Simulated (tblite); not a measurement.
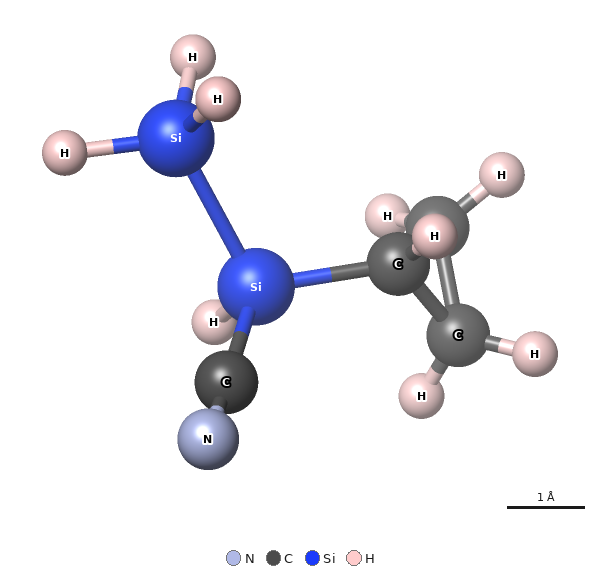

**Figure 1.** The input geometry (ball-and-stick view, seen at a tilt). Bond lengths as drawn: C–C 1.50 to 1.51 Å, C–H 1.07 to 1.09 Å, C–N 1.16 Å, C–Si 1.88 to 1.90 Å, H–Si 1.47 to 1.50 Å and Si–Si 2.29 Å.

**Geometry relaxation, with input and output: C₄H₉NSi₂ (part 1 of 4)**

The run: geometry relaxation of C₄H₉NSi₂. Method and program: GFN2-xTB geometry optimisation, gas phase (tblite 0.8.0).

It belongs to a series of runs on one base structure; here: constitutional isomer.

Input:
```
{"job": {"kind": "relax", "xc": "GFN2-xTB", "basis": "xTB"}, "charge": 0, "multiplicity": 1}
N      1.417200     3.242000    -1.188000
C      1.033100     2.157200    -1.060800
Si     0.451500     0.386300    -0.820300
Si     2.350100    -0.886700    -0.625200
C     -0.640500     0.178400     0.719600
C     -2.120600     0.461400     0.598300
C     -1.630200    -0.949800     0.758100
H     -0.326900    -0.063000    -2.010300
H      1.994500    -2.333300    -0.459200
H      3.210600    -0.769100    -1.816700
H      3.129200    -0.489800     0.581200
H     -0.150400     0.460300     1.637300
H     -2.559800     0.738900    -0.342600
H     -2.605700     0.925300     1.446600
H     -1.806700    -1.429000     1.720200
H     -1.753000    -1.620200    -0.072500
```

The first line tells a small driver script what to run in tblite; the rest is the geometry in Å.

Command:
```bash
OMP_NUM_THREADS=1 python <driver script> task.json out
```

The program's output:
```
step      E/eV     max force
  0    -528.79389    1.397
  1    -528.79381    3.846
  2    -528.84939    0.471
  3    -528.86442    0.496
  4    -528.87842    0.314
  5    -528.88844    0.232
  6    -528.89640    0.241
  7    -528.90393    0.265
  8    -528.90998    0.201
  9    -528.91440    0.145
 10    -528.91702    0.097
 11    -528.91870    0.110
 12    -528.92002    0.086
 13    -528.92125    0.085
 14    -528.92241    0.080
 15    -528.92342    0.081
 16    -528.92420    0.065
 17    -528.92474    0.071
 18    -528.92513    0.053
 19    -528.92548    0.069
 20    -528.92579    0.065
 21    -528.92602    0.037
 22    -528.92622    0.036
 23    -528.92642    0.037
 24    -528.92667    0.058
 25    -528.92696    0.054
 26    -528.92720    0.040
 27    -528.92736    0.037
 28    -528.92750    0.040
 29    -528.92770    0.051
 30    -528.92800    0.058
 31    -528.92834    0.056
 32    -528.92862    0.043
 33    -528.92880    0.030
 34    -528.92896    0.037
 35    -528.92916    0.045
 36    -528.92941    0.051
 37    -528.92968    0.048
 38    -528.92990    0.032
 39    -528.93005    0.038
 40    -528.93017    0.031
 41    -528.93025    0.020
 42    -528.93032    0.017
 43    -528.93037    0.021
 44    -528.93042    0.022
 45    -528.93048    0.016
 46    -528.93052    0.015
 47    -528.93054    0.016
 48    -528.93056    0.014
 49    -528.93058    0.011
 50    -528.93059    0.007
```

Trajectory as extended XYZ (Å, eV, eV/Å), 50 of the 51 frames kept, from step=0 to step=50:
```
16
Properties=species:S:1:pos:R:3:forces:R:3 step=0 energy=-528.79389
N     1.4172    3.2420   -1.1880   -0.4040  -1.3300   0.1380
C     1.0331    2.1572   -1.0608    0.0530   1.1370  -0.0910
Si    0.4515    0.3863   -0.8203   -0.1200  -0.3360  -0.1640
Si    2.3501   -0.8867   -0.6252    0.4420  -0.4960   0.3130
C    -0.6405    0.1784    0.7196   -0.1350   0.3070  -0.9880
C    -2.1206    0.4614    0.5983    0.1980  -0.3370   0.5570
C    -1.6302   -0.9498    0.7581   -0.2600   0.2960   0.6000
H    -0.3269   -0.0630   -2.0103    0.0410   0.3950   0.1970
H     1.9945   -2.3333   -0.4592    0.1740   0.5050  -0.0680
H     3.2106   -0.7691   -1.8167   -0.0850  -0.0460   0.2170
H     3.1292   -0.4898    0.5812   -0.1430  -0.1590  -0.3740
H    -0.1504    0.4603    1.6373   -0.1420  -0.0380   0.2790
H    -2.5598    0.7389   -0.3426    0.1360   0.1060  -0.1720
H    -2.6057    0.9253    1.4466   -0.0290  -0.0120  -0.0370
H    -1.8067   -1.4290    1.7202    0.0820   0.0640  -0.2330
H    -1.7530   -1.6202   -0.0725    0.1920  -0.0570  -0.1740
16
Properties=species:S:1:pos:R:3:forces:R:3 step=1 energy=-528.79381
N     1.4115    3.2230   -1.1860    1.1380   3.0120  -0.3750
C     1.0339    2.1735   -1.0621   -1.5610  -3.4850   0.4570
Si    0.4497    0.3815   -0.8227    0.1800  -0.0440  -0.2160
Si    2.3565   -0.8938   -0.6207    0.2440  -0.2760   0.1750
C    -0.6424    0.1828    0.7055    0.0780   0.2900  -0.2080
C    -2.1177    0.4565    0.6063   -0.1660   0.0220   0.0150
C    -1.6340   -0.9456    0.7667   -0.1110  -0.0360  -0.0480
H    -0.3263   -0.0574   -2.0075   -0.0160   0.3500   0.0930
H     1.9970   -2.3261   -0.4602    0.1450   0.3120  -0.0410
H     3.2094   -0.7697   -1.8136   -0.0500  -0.0480   0.1800
H     3.1271   -0.4921    0.5758   -0.0520  -0.1250  -0.2380
H    -0.1524    0.4597    1.6413   -0.2570  -0.1040  -0.1130
H    -2.5579    0.7404   -0.3450    0.2160  -0.0070   0.1240
H    -2.6062    0.9251    1.4461   -0.0350   0.0420   0.0600
H    -1.8056   -1.4280    1.7169    0.0740  -0.0370   0.0410
H    -1.7503   -1.6210   -0.0750    0.1720   0.1340   0.0920
16
Properties=species:S:1:pos:R:3:forces:R:3 step=2 energy=-528.84939
N     1.4158    3.2322   -1.1874   -0.1040  -0.4100   0.0360
C     1.0236    2.1592   -1.0598   -0.2390   0.1190   0.0170
Si    0.4499    0.3783   -0.8256    0.2490  -0.1910  -0.1710
Si    2.3620   -0.9000   -0.6167    0.1110  -0.0870   0.0470
C    -0.6431    0.1875    0.6955    0.1040   0.2000   0.2690
C    -2.1171    0.4538    0.6112   -0.3140   0.2150  -0.2780
C    -1.6370   -0.9432    0.7716    0.0300  -0.1510  -0.4050
H    -0.3260   -0.0515   -2.0051   -0.0600   0.3020   0.0050
H     1.9995   -2.3195   -0.4611    0.1030   0.1260  -0.0160
H     3.2083   -0.7705   -1.8105   -0.0200  -0.0480   0.1420
H     3.1255   -0.4943    0.5709    0.0290  -0.0870  -0.1080
H    -0.1555    0.4587    1.6429   -0.2930  -0.1200  -0.3210
H    -2.5552    0.7413   -0.3457    0.2250  -0.0590   0.2530
H    -2.6067    0.9253    1.4462   -0.0390   0.0770   0.1170
H    -1.8043   -1.4277    1.7152    0.0740  -0.0970   0.2030
H    -1.7474   -1.6206   -0.0759    0.1430   0.2110   0.2090
16
Properties=species:S:1:pos:R:3:forces:R:3 step=3 energy=-528.86442
N     1.4155    3.2290   -1.1872   -0.1420  -0.4730   0.0480
C     1.0179    2.1574   -1.0590   -0.1680   0.2100  -0.0050
Si    0.4535    0.3750   -0.8286    0.1760  -0.1700  -0.0480
Si    2.3646   -0.9024   -0.6153    0.0730  -0.0280   0.0080
C    -0.6417    0.1912    0.6974   -0.1630   0.0480  -0.0570
C    -2.1215    0.4563    0.6082   -0.0020  -0.0020   0.0340
C    -1.6371   -0.9449    0.7668    0.0570   0.1490   0.0030
H    -0.3268   -0.0461   -2.0046   -0.0770   0.2750  -0.0310
H     2.0015   -2.3165   -0.4615    0.0820   0.0380  -0.0040
H     3.2079   -0.7713   -1.8079    0.0110  -0.0460   0.1030
H     3.1256   -0.4960    0.5685    0.0650  -0.0660  -0.0480
H    -0.1602    0.4568    1.6387   -0.1820  -0.0500  -0.1000
H    -2.5515    0.7406   -0.3422    0.0990   0.0280   0.0100
H    -2.6073    0.9264    1.4478   -0.0360   0.0490   0.0670
H    -1.8031   -1.4290    1.7177    0.0900  -0.0140   0.0230
H    -1.7449   -1.6175   -0.0731    0.1170   0.0530  -0.0020
16
Properties=species:S:1:pos:R:3:forces:R:3 step=4 energy=-528.87842
N     1.4140    3.2205   -1.1867   -0.1080  -0.2930   0.0320
C     1.0059    2.1544   -1.0575   -0.1440   0.0620   0.0000
Si    0.4601    0.3677   -0.8329    0.0620  -0.1050   0.0990
Si    2.3702   -0.9071   -0.6127   -0.0120   0.0860  -0.0590
C    -0.6447    0.1967    0.6936   -0.1320  -0.0480  -0.1580
C    -2.1244    0.4570    0.6088    0.0430   0.0280   0.1460
C    -1.6371   -0.9419    0.7653    0.0610   0.0890   0.1770
H    -0.3291   -0.0339   -2.0041   -0.1000   0.2230  -0.0960
H     2.0056   -2.3111   -0.4622    0.0400  -0.1370   0.0180
H     3.2074   -0.7732   -1.8026    0.0720  -0.0380   0.0190
H     3.1266   -0.4995    0.5638    0.1370  -0.0250   0.0740
H    -0.1687    0.4539    1.6341   -0.0810   0.0170   0.0220
H    -2.5457    0.7411   -0.3398   -0.0100   0.0720  -0.1200
H    -2.6088    0.9284    1.4506   -0.0170   0.0240   0.0160
H    -1.7997   -1.4302    1.7193    0.1070   0.0520  -0.0850
H    -1.7394   -1.6140   -0.0715    0.0810  -0.0070  -0.0840
16
Properties=species:S:1:pos:R:3:forces:R:3 step=5 energy=-528.88844
N     1.4115    3.2099   -1.1859   -0.0600  -0.0800   0.0090
C     0.9916    2.1503   -1.0559   -0.1250  -0.1060   0.0160
Si    0.4667    0.3594   -0.8347   -0.0870  -0.0350   0.1390
Si    2.3750   -0.9097   -0.6113   -0.0490   0.1090  -0.0590
C    -0.6483    0.2011    0.6876   -0.0680  -0.0950  -0.0870
C    -2.1273    0.4591    0.6115    0.0770  -0.0020   0.0710
C    -1.6363   -0.9391    0.7667    0.0400   0.0660   0.1130
H    -0.3329   -0.0188   -2.0054   -0.0930   0.1790  -0.1140
H     2.0101   -2.3089   -0.4624    0.0150  -0.2290   0.0290
H     3.2084   -0.7755   -1.7976    0.1280  -0.0260  -0.0650
H     3.1301   -0.5031    0.5611    0.1740   0.0030   0.1430
H    -0.1779    0.4517    1.6302   -0.0020   0.0650   0.0700
H    -2.5406    0.7428   -0.3395   -0.0790   0.0780  -0.1330
H    -2.6103    0.9306    1.4532   -0.0180   0.0340   0.0170
H    -1.7946   -1.4302    1.7193    0.1050   0.0550  -0.0660
H    -1.7329   -1.6106   -0.0712    0.0420  -0.0150  -0.0860
16
Properties=species:S:1:pos:R:3:forces:R:3 step=6 energy=-528.89640
N     1.4082    3.1993   -1.1851   -0.0400   0.0420  -0.0050
C     0.9773    2.1452   -1.0542   -0.0820  -0.1700   0.0280
Si    0.4706    0.3518   -0.8342   -0.2200   0.0130   0.0970
Si    2.3781   -0.9100   -0.6112   -0.0240   0.0350  -0.0030
C    -0.6519    0.2033    0.6828    0.0410  -0.0720   0.0160
C    -2.1290    0.4612    0.6134    0.0250   0.0160  -0.0080
C    -1.6348   -0.9362    0.7680   -0.0120  -0.0170   0.0300
H    -0.3378   -0.0027   -2.0085   -0.0660   0.1450  -0.0910
H     2.0141   -2.3114   -0.4621    0.0190  -0.2000   0.0270
H     3.2117   -0.7780   -1.7947    0.1480  -0.0160  -0.1040
H     3.1363   -0.5060    0.5616    0.1550   0.0050   0.1290
H    -0.1859    0.4509    1.6275    0.0530   0.0930   0.0870
H    -2.5375    0.7454   -0.3408   -0.1060   0.0620  -0.0820
H    -2.6120    0.9333    1.4561    0.0050   0.0210  -0.0220
H    -1.7884   -1.4296    1.7190    0.0940   0.0490  -0.0390
H    -1.7267   -1.6075   -0.0718    0.0100  -0.0060  -0.0620
16
Properties=species:S:1:pos:R:3:forces:R:3 step=7 energy=-528.90393
N     1.4035    3.1881   -1.1841   -0.0450   0.0880  -0.0100
C     0.9626    2.1385   -1.0521   -0.0170  -0.1450   0.0340
Si    0.4699    0.3447   -0.8321   -0.2630   0.0300   0.0020
Si    2.3807   -0.9098   -0.6109    0.0310  -0.0650   0.0520
C    -0.6544    0.2042    0.6796    0.0700  -0.0280   0.1330
C    -2.1307    0.4639    0.6145    0.0010  -0.0060  -0.0870
C    -1.6336   -0.9340    0.7690   -0.0540  -0.0320  -0.0740
H    -0.3439    0.0159   -2.0134   -0.0390   0.1100  -0.0550
H     2.0186   -2.3175   -0.4613    0.0390  -0.1010   0.0180
H     3.2180   -0.7807   -1.7940    0.1230  -0.0100  -0.0850
H     3.1454   -0.5088    0.5644    0.0990  -0.0100   0.0610
H    -0.1927    0.4520    1.6261    0.0910   0.1040   0.0880
H    -2.5365    0.7489   -0.3432   -0.1060   0.0340  -0.0020
H    -2.6135    0.9363    1.4584    0.0260   0.0080  -0.0580
H    -1.7805   -1.4282    1.7183    0.0640   0.0200   0.0130
H    -1.7205   -1.6044   -0.0733   -0.0190   0.0020  -0.0310
16
Properties=species:S:1:pos:R:3:forces:R:3 step=8 energy=-528.90998
N     1.3982    3.1792   -1.1834   -0.0620   0.0750  -0.0090
C     0.9512    2.1321   -1.0501    0.0420  -0.0700   0.0340
Si    0.4643    0.3396   -0.8302   -0.1870   0.0090  -0.0720
Si    2.3831   -0.9106   -0.6100    0.0680  -0.1190   0.0660
C    -0.6556    0.2038    0.6799    0.0660   0.0290   0.1750
C    -2.1316    0.4658    0.6138   -0.0310  -0.0060  -0.1030
C    -1.6334   -0.9324    0.7685   -0.0720  -0.0510  -0.0960
H    -0.3497    0.0329   -2.0187   -0.0310   0.0760  -0.0300
H     2.0229   -2.3249   -0.4602    0.0620   0.0010   0.0080
H     3.2254   -0.7831   -1.7951    0.0640  -0.0110  -0.0190
H     3.1548   -0.5112    0.5682    0.0340  -0.0300  -0.0200
H    -0.1960    0.4551    1.6269    0.0990   0.0950   0.0770
H    -2.5381    0.7525   -0.3454   -0.0810   0.0090   0.0590
H    -2.6141    0.9389    1.4589    0.0410  -0.0110  -0.0900
H    -1.7729   -1.4267    1.7179    0.0240   0.0010   0.0290
H    -1.7160   -1.6021   -0.0754   -0.0350   0.0030  -0.0090
16
Properties=species:S:1:pos:R:3:forces:R:3 step=9 energy=-528.91440
N     1.3927    3.1739   -1.1829   -0.0750   0.0480  -0.0040
C     0.9448    2.1270   -1.0480    0.0740  -0.0060   0.0310
Si    0.4566    0.3363   -0.8296   -0.0440  -0.0280  -0.0900
Si    2.3857   -0.9127   -0.6086    0.0620  -0.1060   0.0390
C    -0.6557    0.2035    0.6833    0.0210   0.0550   0.1330
C    -2.1323    0.4669    0.6119   -0.0220  -0.0210  -0.0710
C    -1.6345   -0.9319    0.7672   -0.0460  -0.0220  -0.0670
H    -0.3546    0.0461   -2.0235   -0.0430   0.0480  -0.0250
H     2.0270   -2.3310   -0.4591    0.0750   0.0570   0.0040
H     3.2322   -0.7850   -1.7965    0.0060  -0.0150   0.0510
H     3.1625   -0.5133    0.5710   -0.0120  -0.0450  -0.0740
H    -0.1959    0.4595    1.6296    0.0780   0.0730   0.0570
H    -2.5414    0.7555   -0.3465   -0.0500  -0.0060   0.0730
H    -2.6137    0.9404    1.4573    0.0310  -0.0160  -0.0850
H    -1.7671   -1.4253    1.7177   -0.0180  -0.0160   0.0280
H    -1.7138   -1.6008   -0.0776   -0.0360   0.0000   0.0010
16
Properties=species:S:1:pos:R:3:forces:R:3 step=10 energy=-528.91702
N     1.3881    3.1722   -1.1828   -0.0780   0.0280   0.0010
C     0.9432    2.1241   -1.0464    0.0780   0.0180   0.0250
Si    0.4510    0.3341   -0.8305    0.0610  -0.0470  -0.0540
Si    2.3879   -0.9156   -0.6072    0.0260  -0.0540   0.0010
C    -0.6555    0.2039    0.6874    0.0030   0.0500   0.0450
C    -2.1325    0.4668    0.6098   -0.0080  -0.0180  -0.0200
C    -1.6359   -0.9319    0.7658   -0.0040  -0.0040  -0.0070
H    -0.3583    0.0540   -2.0268   -0.0550   0.0330  -0.0280
H     2.0306   -2.3338   -0.4584    0.0730   0.0510   0.0050
H     3.2363   -0.7863   -1.7966   -0.0210  -0.0180   0.0830
H     3.1667   -0.5152    0.5716   -0.0250  -0.0460  -0.0820
H    -0.1938    0.4637    1.6328    0.0430   0.0480   0.0300
H    -2.5448    0.7572   -0.3461   -0.0270  -0.0090   0.0470
H    -2.6128    0.9408    1.4546    0.0080  -0.0120  -0.0550
H    -1.7642   -1.4246    1.7177   -0.0460  -0.0180   0.0060
H    -1.7135   -1.6005   -0.0792   -0.0280  -0.0030   0.0040
16
Properties=species:S:1:pos:R:3:forces:R:3 step=11 energy=-528.91870
N     1.3840    3.1723   -1.1827   -0.0730   0.0240   0.0050
C     0.9438    2.1224   -1.0448    0.0680   0.0100   0.0200
Si    0.4487    0.3320   -0.8320    0.1000  -0.0430  -0.0130
Si    2.3898   -0.9184   -0.6064   -0.0170   0.0020  -0.0280
C    -0.6552    0.2052    0.6904   -0.0030   0.0240  -0.0270
C    -2.1327    0.4663    0.6083    0.0150  -0.0130   0.0170
C    -1.6369   -0.9319    0.7651    0.0360   0.0150   0.0310
H    -0.3616    0.0593   -2.0294   -0.0550   0.0250  -0.0220
H     2.0342   -2.3346   -0.4578    0.0620   0.0100   0.0090
H     3.2383   -0.7874   -1.7951   -0.0200  -0.0180   0.0760
H     3.1687   -0.5173    0.5702   -0.0160  -0.0370  -0.0600
H    -0.1916    0.4672    1.6355    0.0090   0.0290  -0.0010
H    -2.5474    0.7580   -0.3451   -0.0150  -0.0090   0.0090
H    -2.6122    0.9408    1.4518   -0.0160  -0.0010  -0.0150
H    -1.7635   -1.4246    1.7178   -0.0590  -0.0160  -0.0090
H    -1.7139   -1.6004   -0.0801   -0.0170  -0.0010   0.0080
16
Properties=species:S:1:pos:R:3:forces:R:3 step=12 energy=-528.92002
N     1.3794    3.1729   -1.1826   -0.0630   0.0310   0.0070
C     0.9452    2.1209   -1.0432    0.0530  -0.0120   0.0160
Si    0.4488    0.3295   -0.8336    0.0820  -0.0220   0.0130
Si    2.3910   -0.9208   -0.6061   -0.0500   0.0360  -0.0390
C    -0.6549    0.2068    0.6922    0.0070  -0.0040  -0.0700
C    -2.1327    0.4657    0.6074    0.0260   0.0020   0.0340
C    -1.6369   -0.9318    0.7650    0.0560   0.0170   0.0500
H    -0.3651    0.0642   -2.0316   -0.0390   0.0210  -0.0030
H     2.0383   -2.3348   -0.4573    0.0480  -0.0360   0.0130
H     3.2396   -0.7887   -1.7923   -0.0010  -0.0150   0.0440
H     3.1699   -0.5197    0.5679    0.0000  -0.0240  -0.0270
H    -0.1900    0.4704    1.6373   -0.0160   0.0160  -0.0320
H    -2.5495    0.7585   -0.3440   -0.0060  -0.0100  -0.0200
H    -2.6120    0.9409    1.4495   -0.0300   0.0060   0.0180
H    -1.7641   -1.4249    1.7177   -0.0610  -0.0100  -0.0190
H    -1.7144   -1.6001   -0.0805   -0.0050   0.0050   0.0140
16
Properties=species:S:1:pos:R:3:forces:R:3 step=13 energy=-528.92125
N     1.3738    3.1739   -1.1823   -0.0520   0.0400   0.0090
C     0.9473    2.1191   -1.0412    0.0380  -0.0320   0.0110
Si    0.4505    0.3265   -0.8351    0.0290   0.0100   0.0180
Si    2.3914   -0.9225   -0.6065   -0.0630   0.0380  -0.0310
C    -0.6542    0.2084    0.6926    0.0150  -0.0260  -0.0800
C    -2.1325    0.4654    0.6070    0.0280   0.0170   0.0320
C    -1.6360   -0.9314    0.7655    0.0530   0.0160   0.0430
H    -0.3692    0.0695   -2.0337   -0.0130   0.0190   0.0270
H     2.0432   -2.3356   -0.4565    0.0330  -0.0690   0.0140
H     3.2408   -0.7902   -1.7889    0.0230  -0.0100  -0.0010
H     3.1711   -0.5225    0.5651    0.0130  -0.0090   0.0050
H    -0.1890    0.4737    1.6381   -0.0310   0.0060  -0.0570
H    -2.5515    0.7587   -0.3432    0.0040  -0.0160  -0.0330
H    -2.6126    0.9411    1.4479   -0.0320   0.0090   0.0400
H    -1.7657   -1.4255    1.7175   -0.0520  -0.0040  -0.0170
H    -1.7149   -1.5996   -0.0805    0.0060   0.0110   0.0210
16
Properties=species:S:1:pos:R:3:forces:R:3 step=14 energy=-528.92241
N     1.3671    3.1753   -1.1818   -0.0430   0.0390   0.0120
C     0.9501    2.1170   -1.0392    0.0250  -0.0340   0.0050
Si    0.4526    0.3238   -0.8364   -0.0310   0.0390   0.0060
Si    2.3906   -0.9236   -0.6073   -0.0470   0.0090  -0.0100
C    -0.6533    0.2095    0.6918    0.0160  -0.0310  -0.0610
C    -2.1319    0.4655    0.6070    0.0170   0.0270   0.0160
C    -1.6341   -0.9308    0.7665    0.0240   0.0090   0.0210
H    -0.3734    0.0753   -2.0351    0.0130   0.0160   0.0520
H     2.0487   -2.3377   -0.4554    0.0220  -0.0760   0.0120
H     3.2424   -0.7919   -1.7856    0.0400  -0.0040  -0.0380
H     3.1725   -0.5254    0.5624    0.0160   0.0030   0.0240
H    -0.1888    0.4769    1.6375   -0.0320   0.0010  -0.0710
H    -2.5532    0.7584   -0.3429    0.0170  -0.0250  -0.0280
H    -2.6136    0.9416    1.4470   -0.0180   0.0060   0.0420
H    -1.7682   -1.4261    1.7171   -0.0350   0.0040  -0.0070
H    -1.7151   -1.5988   -0.0799    0.0150   0.0150   0.0240
16
Properties=species:S:1:pos:R:3:forces:R:3 step=15 energy=-528.92342
N     1.3601    3.1770   -1.1811   -0.0350   0.0290   0.0160
C     0.9532    2.1148   -1.0373    0.0140  -0.0130  -0.0010
Si    0.4539    0.3221   -0.8375   -0.0630   0.0510  -0.0080
Si    2.3891   -0.9246   -0.6083   -0.0090  -0.0320   0.0080
C    -0.6523    0.2100    0.6902    0.0030  -0.0200  -0.0240
C    -2.1311    0.4662    0.6071    0.0000   0.0250  -0.0030
C    -1.6320   -0.9301    0.7677   -0.0160   0.0040  -0.0050
H    -0.3770    0.0808   -2.0354    0.0270   0.0120   0.0600
H     2.0541   -2.3410   -0.4543    0.0150  -0.0590   0.0070
H     3.2447   -0.7935   -1.7833    0.0390  -0.0010  -0.0530
H     3.1741   -0.5280    0.5604    0.0070   0.0090   0.0250
H    -0.1891    0.4799    1.6357   -0.0200   0.0000  -0.0670
H    -2.5544    0.7577   -0.3430    0.0280  -0.0300  -0.0120
H    -2.6148    0.9420    1.4469    0.0050   0.0000   0.0290
H    -1.7712   -1.4267    1.7167   -0.0150   0.0110   0.0070
H    -1.7151   -1.5978   -0.0789    0.0200   0.0150   0.0210
```

Time and hardware: the GFN2-xTB geometry optimisation behind this (16 atoms in its input) took 0.36 s (wall time) on one thread of Arm Neoverse V1, with a peak memory of 0.18 GiB. The host was shared with other jobs, which can slow a run.
